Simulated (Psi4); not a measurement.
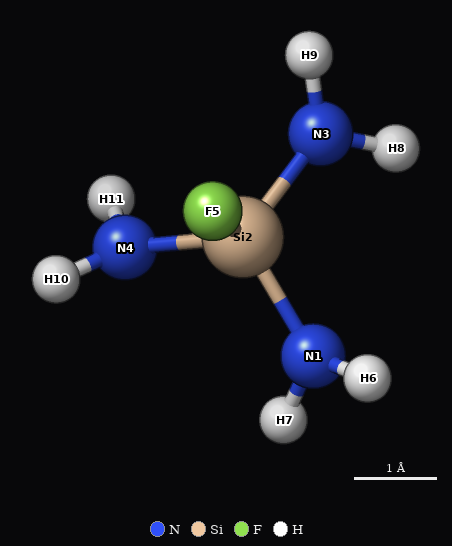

**Figure 1.** The structure as given in the input (ball-and-stick view, seen at a tilt; atoms are numbered from 1 in the order of the input). Bond lengths as drawn: F–Si 1.61 Å, H–N 1.00 to 1.01 Å and N–Si 1.70 Å.

Run report: SiN$_{3}$H$_{6}$F, single-point calculation

The run: single-point calculation of SiN$_{3}$H$_{6}$F, SMILES N[Si](N)(N)F. Method and program: PBE/def2-SVP, RKS (Psi4 1.11).

The geometry comes from this level: PBE0-D4/def2-TZVP.

### The input (fh6n3si.py)
```python
import psi4

psi4.set_memory('1600 MB')
psi4.set_num_threads(1)
psi4.set_output_file('psi4.out', False)

m = psi4.geometry("""
0 1
N     -1.479800    -0.660900    -0.004000
Si    -0.084200     0.307600    -0.010500
N      0.807100     0.058700     1.413100
N      0.866600    -0.030000    -1.376600
F     -0.528500     1.851400    -0.074200
H     -2.324300    -0.402500     0.476200
H     -1.639700    -1.321400    -0.743700
H      0.498800    -0.611200     2.095100
H      1.441800     0.739500     1.792200
H      0.704000     0.387500    -2.276400
H      1.803600    -0.375800    -1.270400
symmetry c1
""")

psi4.set_options({
    'basis': 'def2-SVP',
    'scf_type': 'df',
    'guess': 'modhuckel',
})

e_tot, wfn = psi4.energy("pbe", return_wfn=True)
print(f'total energy {e_tot:.8f} hartree = {e_tot * 27.211386:.5f} eV')
```

Machine: 1 thread of AMD EPYC (Zen 5), 16 GiB of memory available, shared host.

Run as:
```bash
python fh6n3si.py
```

### Output
```
Psi4 1.11 release

   => Loading Basis Set <=

    Name: DEF2-SVP
    Role: ORBITAL
    Keyword: BASIS

         ---------------------------------------------------------
                                   SCF
                              RKS Reference
                        1 Threads,   1525 MiB Core
         ---------------------------------------------------------

  ==> Geometry <==

    Molecular point group: c1
    Full point group: C1

    Geometry (in Angstrom), charge = 0, multiplicity = 1:

       Center              X                  Y                   Z               Mass
    ------------   -----------------  -----------------  -----------------  -----------------
         N           -1.383062305957    -1.011629054004     0.008361880926    14.003074004430
         SI           0.012537694043    -0.043129054004     0.001861880926    27.976926534650
         N            0.903837694043    -0.292029054004     1.425461880926    14.003074004430
         N            0.963337694043    -0.380729054004    -1.364238119074    14.003074004430
         F           -0.431762305957     1.500670945996    -0.061838119074    18.998403162730
         H           -2.227562305957    -0.753229054004     0.488561880926     1.007825032230
         H           -1.542962305957    -1.672129054004    -0.731338119074     1.007825032230
         H            0.595537694043    -0.961929054004     2.107461880926     1.007825032230
         H            1.538537694043     0.388770945996     1.804561880926     1.007825032230
         H            0.800737694043     0.036770945996    -2.264038119074     1.007825032230
         H            1.900337694043    -0.726529054004    -1.258038119074     1.007825032230

  Running in c1 symmetry.

  Rotational constants: A =      0.12533  B =      0.12495  C =      0.12081 [cm^-1]
  Rotational constants: A =   3757.19049  B =   3745.85269  C =   3621.79905 [MHz]
  Nuclear repulsion =  263.976186331759664

  Charge       = 0
  Multiplicity = 1
  Electrons    = 50
  Nalpha       = 25
  Nbeta        = 25

  ==> Algorithm <==

  SCF Algorithm Type is DF.
  DIIS enabled.
  MOM disabled.
  Fractional occupation disabled.
  Guess Type is MODHUCKEL.
  Energy threshold   = 1.00e-06
  Density threshold  = 1.00e-06
  Integral threshold = 1.00e-12

  ==> Primary Basis <==

  Basis Set: DEF2-SVP
    Blend: DEF2-SVP
    Number of shells: 50
    Number of basis functions: 104
    Number of Cartesian functions: 109
    Spherical Harmonics?: true
    Max angular momentum: 2

  ==> DFT Potential <==

   => LibXC <=

    Version 7.1.2

   => Composite Functional: PBE <=

    PBE GGA Exchange-Correlation Functional

    Deriv               =              1
    GGA                 =           TRUE
    Meta                =          FALSE

    Exchange Hybrid     =          FALSE
    MP2 Hybrid          =          FALSE

   => Exchange Functionals <=

    1.0000     XC_GGA_X_PBE

   => Correlation Functionals <=

    1.0000     XC_GGA_C_PBE

   => LibXC Density Thresholds  <==

    XC_GGA_C_PBE:  1.00E-12
    XC_GGA_X_PBE:  1.00E-15

   => Molecular Quadrature <=

    Radial Scheme          =       TREUTLER
    Pruning Scheme         =           NONE
    Nuclear Scheme         =       TREUTLER

    Blocking Scheme        =         OCTREE
    BS radius alpha        =              1
    Pruning alpha          =              1
    Radial Points          =             75
    Spherical Points       =            302
    Total Points           =         236690
    Total Blocks           =           1825
    Max Points             =            256
    Max Functions          =            102
    Weights Tolerance      =       1.00E-15

   => Loading Basis Set <=

    Name: (DEF2-SVP AUX)
    Role: JKFIT
    Keyword: DF_BASIS_SCF

  ==> Integral Setup <==

  DFHelper Memory: AOs need 0.048 GiB; user supplied 0.607 GiB.
  SCF_SUBTYPE=INCORE selected. In-core MEM_DF algorithm will be used.
  Using in-core AOs.

  ==> MemDFJK: Density-Fitted J/K Matrices <==

    J tasked:                   Yes
    K tasked:                    No
    wK tasked:                   No
    Memory [MiB]:               621
    Algorithm:                 Core
    Schwarz Cutoff:           1E-12
    Mask sparsity (%):       0.7951
    Fitting Condition:        1E-10

   => Auxiliary Basis Set <=

  Basis Set: (DEF2-SVP AUX)
    Blend: DEF2-UNIVERSAL-JKFIT
    Number of shells: 174
    Number of basis functions: 544
    Number of Cartesian functions: 647
    Spherical Harmonics?: true
    Max angular momentum: 4

  Cached 100.0% of DFT collocation blocks in 0.511 [GiB].

  Minimum eigenvalue in the overlap matrix is 1.2912335226E-02.
  Reciprocal condition number of the overlap matrix is 2.5793182651E-03.
    Using symmetric orthogonalization.

  ==> Pre-Iterations <==

   -------------------------------------------------------
    Irrep   Nso     Nmo     Nalpha   Nbeta   Ndocc  Nsocc
   -------------------------------------------------------
     A        104     104      25      25      25       0
   -------------------------------------------------------
    Total     104     104      25      25      25       0
   -------------------------------------------------------

  ==> Iterations <==

                           Total Energy        Delta E     RMS |[F,P]|

   @DF-RKS iter   1:  -555.52250881740292   -5.55523e+02   1.91608e-02 ADIIS/DIIS
   @DF-RKS iter   2:  -556.25055714535711   -7.28048e-01   9.33635e-03 ADIIS/DIIS
   @DF-RKS iter   3:  -556.17069451456109    7.98626e-02   1.05091e-02 ADIIS/DIIS
   @DF-RKS iter   4:  -556.60708809634843   -4.36394e-01   9.98606e-04 ADIIS/DIIS
   @DF-RKS iter   5:  -556.60993245614270   -2.84436e-03   6.10283e-04 ADIIS/DIIS
   @DF-RKS iter   6:  -556.61160738403566   -1.67493e-03   1.61623e-04 ADIIS/DIIS
   @DF-RKS iter   7:  -556.61171289389188   -1.05510e-04   3.85842e-05 DIIS
   @DF-RKS iter   8:  -556.61172003317347   -7.13928e-06   5.43902e-06 DIIS
   @DF-RKS iter   9:  -556.61172016762293   -1.34449e-07   9.85676e-07 DIIS
  Energy and wave function converged.

  ==> Post-Iterations <==

   Electrons on quadrature grid:
      Ntotal   =   49.9999830200 ; deviation = -1.698e-05

    Orbital Energies [Eh]
    ---------------------

    Doubly Occupied:

       1A    -65.429057     2A    -24.207181     3A    -13.954520
       4A    -13.954366     5A    -13.954353     6A     -5.070961
       7A     -3.487780     8A     -3.485028     9A     -3.484997
      10A     -1.017941    11A     -0.762395    12A     -0.733814
      13A     -0.733712    14A     -0.473120    15A     -0.432664
      16A     -0.432317    17A     -0.426671    18A     -0.370370
      19A     -0.366451    20A     -0.366223    21A     -0.312494
      22A     -0.312386    23A     -0.204354    24A     -0.203855
      25A     -0.203219

    Virtual:

      26A      0.028558    27A      0.067261    28A      0.067530
      29A      0.097805    30A      0.105852    31A      0.106338
      32A      0.136835    33A      0.172114    34A      0.172671
      35A      0.207751    36A      0.252230    37A      0.421672
      38A      0.422706    39A      0.442135    40A      0.444205
      41A      0.445907    42A      0.538600    43A      0.551621
      44A      0.552539    45A      0.647528    46A      0.684756
      47A      0.686600    48A      0.730439    49A      0.731008
      50A      0.748488    51A      0.749865    52A      0.777886
      53A      0.811558    54A      0.842832    55A      0.876915
      56A      0.878328    57A      0.949300    58A      0.964278
      59A      0.966829    60A      1.011480    61A      1.013375
      62A      1.063149    63A      1.214055    64A      1.240495
      65A      1.240772    66A      1.266145    67A      1.345813
      68A      1.348127    69A      1.549665    70A      1.603800
      71A      1.607749    72A      1.677474    73A      1.678707
      74A      1.705266    75A      1.751653    76A      1.836819
      77A      1.870681    78A      1.871021    79A      2.098692
      80A      2.101337    81A      2.102211    82A      2.112181
      83A      2.125089    84A      2.127328    85A      2.446358
      86A      2.484483    87A      2.487923    88A      2.524352
      89A      2.572185    90A      2.574310    91A      2.650876
      92A      2.746917    93A      2.748766    94A      3.015852
      95A      3.016170    96A      3.054641    97A      3.055808
      98A      3.056970    99A      3.116736   100A      3.118304
     101A      3.233014   102A      3.233576   103A      3.262453
     104A      3.484823

    Final Occupation by Irrep:
              A
    DOCC [    25 ]
    NA   [    25 ]
    NB   [    25 ]

  @DF-RKS Final Energy:  -556.61172016762293

   => Energetics <=

    Nuclear Repulsion Energy =            263.9761863317596635
    One-Electron Energy =               -1293.9076846916009345
    Two-Electron Energy =                 527.4317656546188573
    DFT Exchange-Correlation Energy =     -54.1119874624004638
    Empirical Dispersion Energy =           0.0000000000000000
    VV10 Nonlocal Energy =                  0.0000000000000000
    Total Energy =                       -556.6117201676229342

Computation Completed

Properties will be evaluated at   0.000000,   0.000000,   0.000000 [a0]

Properties computed using the SCF density matrix

 Multipole Moments:

 ------------------------------------------------------------------------------------
     Multipole            Electronic (a.u.)      Nuclear  (a.u.)        Total (a.u.)
 ------------------------------------------------------------------------------------

 L = 1.  Multiply by 2.5417464519 to convert [e a0] to [Debye]
 Dipole X            :         -1.2531507            1.4042266            0.1510759
 Dipole Y            :          4.3639450           -4.8693569           -0.5054119
 Dipole Z            :         -0.1761521            0.1961423            0.0199903
 Magnitude           :                                                    0.5278870

 ------------------------------------------------------------------------------------

	total time  =          5 seconds =       0.08 minutes
```

### Standard output
```
total energy -556.61172017 hartree = -15146.17637 eV
```

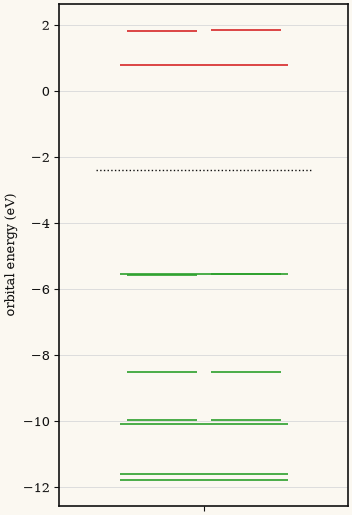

**Figure 2.** Orbital energies near the frontier; the dotted line parts filled from empty levels, and levels within 0.02 eV of each other stand side by side. Highest filled −5.53 eV, lowest empty 0.78 eV, 6.31 eV apart.

### Summary

```tsv
quantity	value
outcome	converged
total energy	−556.611720 hartree
basis functions	104
HOMO	−5.53 eV
LUMO	0.78 eV
dipole moment	1.34 D
wall time	6 s
peak memory	0.79 GiB
```
